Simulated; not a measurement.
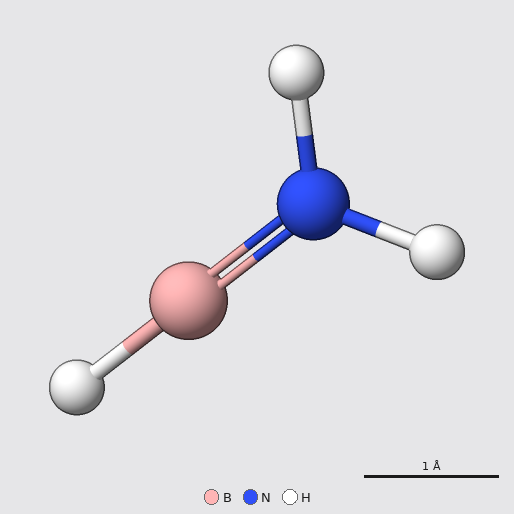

Multiple sticks mark multiple bonds (one Kekulé form).

Charge +1, singlet. The geometry was computed by an optimisation with PBE0-D4/def2-TZVP. No frequency run is at hand to confirm it as a minimum.

Description:

Formula BH₃N⁺. Its SMILES string is `B=[NH2+]`. Among its groups: B–H bond. The point group is C2v. All atoms lie on one plane. Coordination: 1 B linear; 1 N trigonal planar.

The PBE0-D4/def2-TZVP relaxation behind this (5 atoms in its input) took 3.8 s (wall time) on 2 threads of Arm Neoverse V2. The host was shared, so the time is rough. The program was a development build.
